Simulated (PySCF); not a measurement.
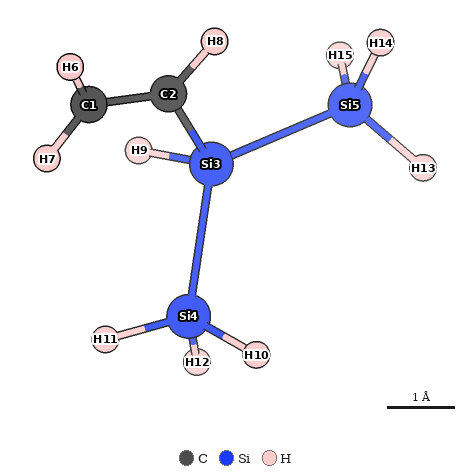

The input geometry (ball-and-stick view, seen at a tilt; atoms are numbered from 1 in the order of the input). Bond lengths as drawn: C–C 1.32 Å, C–H 1.06 to 1.15 Å, C–Si 1.93 Å, H–Si 1.41 to 1.56 Å and Si–Si 2.33 to 2.36 Å.

**Run report: C₂H₁₀Si₃, NMR shielding calculation**

- system: C₂H₁₀Si₃, SMILES C=C[SiH]([SiH3])[SiH3]
- method: GIAO PBE0/pcSseg-1 NMR shielding, non-relativistic, gas phase (PySCF 2.14.0)

The geometry comes from this level: GFN2-xTB, MD frame at 800 fs, 200 K. It belongs to a series of runs on one base structure; here: MD frame at 800 fs, 200 K. Figures and captions count atoms from 1; the log counts them from 0 in places.

### What the program printed
```
coarse grid: 13248 points
cycle   1  E = -950.0837940503  dE = -3.043e-02  |g| = 3.040e-01  |ddm| = 3.357e+00
cycle   2  E = -950.0783869768  dE =  5.407e-03  |g| = 3.310e-01  |ddm| = 5.885e-01
cycle   3  E = -950.1092249412  dE = -3.084e-02  |g| = 2.481e-02  |ddm| = 3.553e-01
cycle   4  E = -950.1094188658  dE = -1.939e-04  |g| = 5.274e-03  |ddm| = 4.020e-02
cycle   5  E = -950.1094282761  dE = -9.410e-06  |g| = 1.872e-03  |ddm| = 1.171e-02
final grid: 111920 points
cycle   6  E = -950.1363742168  dE = -1.426e-05  |g| = 5.213e-03  |ddm| = 1.827e-02
cycle   7  E = -950.1363712677  dE =  2.949e-06  |g| = 6.050e-03  |ddm| = 1.021e-02
cycle   8  E = -950.1363810384  dE = -9.771e-06  |g| = 8.644e-04  |ddm| = 5.584e-03
cycle   9  E = -950.1363812291  dE = -1.908e-07  |g| = 2.505e-04  |ddm| = 1.036e-03
cycle  10  E = -950.1363812457  dE = -1.660e-08  |g| = 4.095e-05  |ddm| = 2.449e-04
cycle  11  E = -950.1363812462  dE = -4.511e-10  |g| = 9.800e-06  |ddm| = 6.554e-05
```

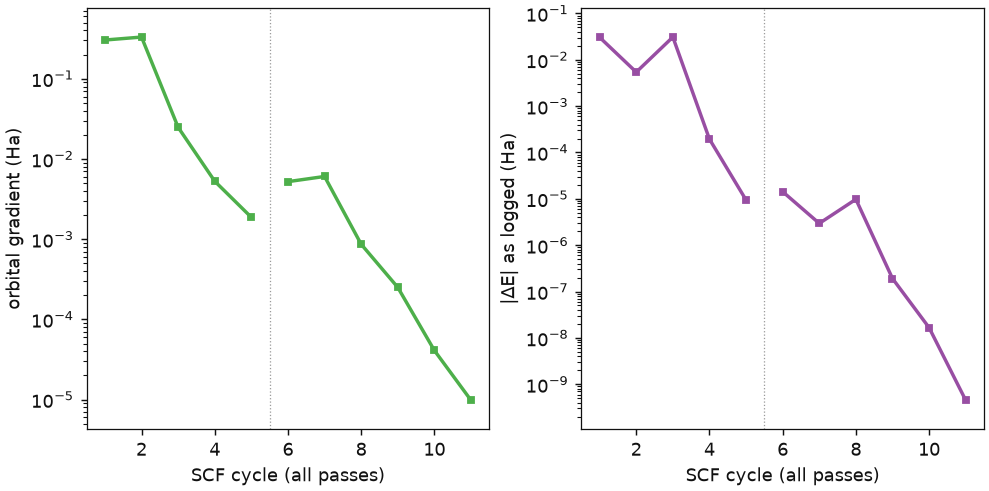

Convergence of the self-consistent field: orbital gradient and size of the energy change against the SCF cycle. The dotted line marks the change from a coarse to the final integration grid. The first 5 cycles use a coarse grid, the final grid takes over at cycle 6, and the field converges after 11 cycles in all.

```
converged SCF energy = -950.1363812462

GIAO shielding tensors (ppm)
atom      isotropic    diamagn.    paramagn.     s11        s22        s33       span
  0 C       41.705     255.187    -213.482    -86.433     49.991    161.558    247.991
  1 C       42.581     261.772    -219.191    -73.135     44.833    156.047    229.182
  2 Si     437.283     882.004    -444.721    392.435    413.867    505.547    113.112
  3 Si     461.794     881.255    -419.461    440.998    459.645    484.740     43.742
  4 Si     462.411     880.008    -417.597    436.645    461.088    489.500     52.854
  5 H       24.961      28.465      -3.504     21.537     23.975     29.370      7.833
  6 H       25.769      33.700      -7.930     21.434     25.068     30.806      9.372
  7 H       24.525      29.340      -4.816     22.557     23.716     27.302      4.745
  8 H       26.269      29.781      -3.512     23.794     24.194     30.818      7.024
  9 H       28.097      29.445      -1.349     24.648     26.055     33.588      8.940
 10 H       28.843      30.939      -2.096     25.184     26.862     34.484      9.300
 11 H       28.602      29.928      -1.325     25.116     26.323     34.367      9.250
 12 H       28.031      28.426      -0.395     24.464     26.031     33.597      9.133
 13 H       28.547      29.430      -0.882     24.837     26.605     34.201      9.365
 14 H       28.716      29.441      -0.725     25.002     26.442     34.704      9.701
```

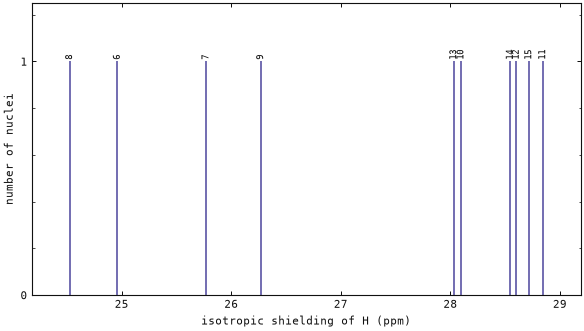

Isotropic shieldings of the hydrogen nuclei in this fixed geometry, labelled by atom number; shielding grows to the right, so chemical shift grows to the left. The least shielded is H8 (24.5 ppm), the most shielded H11 (28.8 ppm).

The run was set up as follows.

### Input
```
{"job": {"kind": "nmr", "xc": "PBE0", "basis": "pcSseg-1", "pop": false}, "charge": 0, "multiplicity": 1}
C     -1.663500    -1.818500     0.632700
C     -1.746600    -0.504900     0.500700
Si    -0.364900     0.582000    -0.300400
Si     1.749400     0.078000     0.535900
Si    -1.167400     2.794700    -0.459800
H     -2.434700    -2.373300     1.167700
H     -0.768900    -2.341800     0.415700
H     -2.684900    -0.001600     0.940900
H     -0.166500    -0.049500    -1.713200
H      1.965300     0.689600     1.869100
H      2.011800    -1.296500     0.709400
H      2.754300     0.611800    -0.351500
H     -0.253200     3.904200    -0.104600
H     -2.375400     2.905900     0.311800
H     -1.526200     3.093700    -1.794500
```

The first line tells a small driver script what to run in PySCF; the rest is the geometry in Å.

Launch command:
```bash
OMP_NUM_THREADS=1 python <driver script> task.json out
```

### Key numbers

```json
{"quantity": "outcome", "value": "converged"}
{"quantity": "total energy", "value": "−950.136381 hartree"}
{"quantity": "HOMO", "value": "−7.61 eV"}
{"quantity": "LUMO", "value": "−1.00 eV"}
{"quantity": "dipole moment", "value": "0.64 D"}
{"quantity": "isotropic shielding, C", "value": "41.7 to 42.6 ppm"}
{"quantity": "isotropic shielding, Si", "value": "437.3 to 462.4 ppm"}
{"quantity": "isotropic shielding, H", "value": "24.5 to 28.8 ppm"}
{"quantity": "hardware", "value": "1 CPU thread, shared host"}
{"quantity": "wall time", "value": "39 s"}
{"quantity": "peak memory", "value": "0.77 GiB"}
```

Hardware used: one thread of Intel Xeon at 2.5 GHz. The machine was shared with other jobs.
